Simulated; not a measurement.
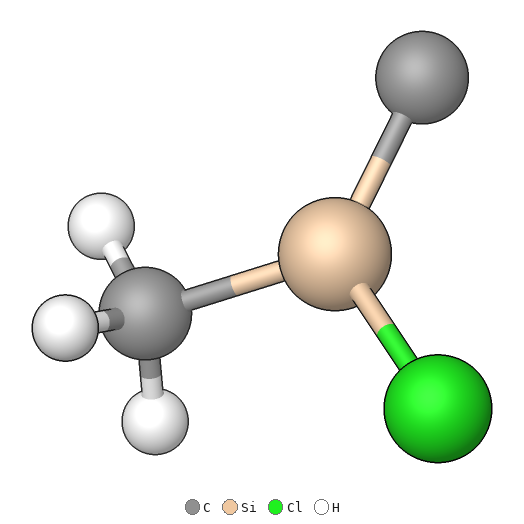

Source: calculation with the program.

Ball-and-stick drawing of a structure. Every bond is drawn as one stick, whatever its order.

Give the formula.

Answer. C₂H₃ClSi, 7 atoms: 2 carbon, 3 hydrogen, 1 chlorine and 1 silicon.

How many bonds of each kind are drawn?

Answer. 3 C–H, 2 C–Si, 1 Cl–Si. Sticks follow a distance rule.

A run of the calculation behind this (7 atoms in its input) took 21 s on 2 threads of Intel Xeon Platinum 8259CL. The host was shared, and the program was a development build.
